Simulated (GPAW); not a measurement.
# Where the electrons go in monolayer CdI₂

Monolayer CdI₂, with a = 4.330 Å in the plane. The map shows the electron density less that of free, spherical, neutral atoms set at the same places, in a plane through a Cd atom and its nearest I neighbour. It comes from a density by PBE in GPAW (a 600 eV cutoff and 7 × 7 × 1 k-points). The geometry is the one relaxed with PBE. Red marks more electrons than in the free atoms, blue fewer; grey discs hide the 0.65 Å about each nucleus in or near the plane.

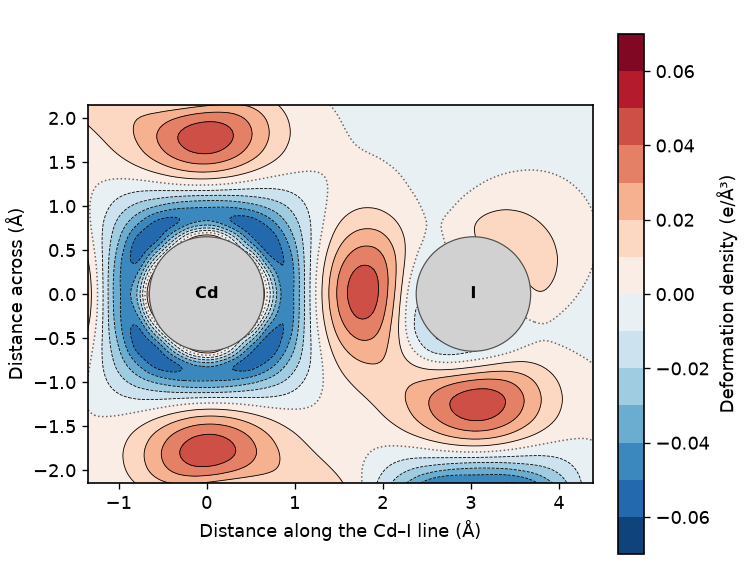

Cd and I are 3.03 Å apart. Halfway between them the deformation density is 0.036 e/Å³. Counted over the region closer to an atom than to any other, the charges are I −0.16 e and Cd +0.32 e (positive where electrons were lost). Charges counted in this way are much smaller than oxidation numbers. In the whole cell, more than half an ångström from the nuclei, the deformation density runs from −0.074 to 0.098 e/Å³.

Values given without a source come from calculations.

Cost of the run (GPAW, SCF and density, PBE, CdI2, 3 atoms, k-mesh 7×7×1, cutoff 600 eV): 12 s of wall time on 4 MPI ranks of Arm Neoverse N1, shared host.
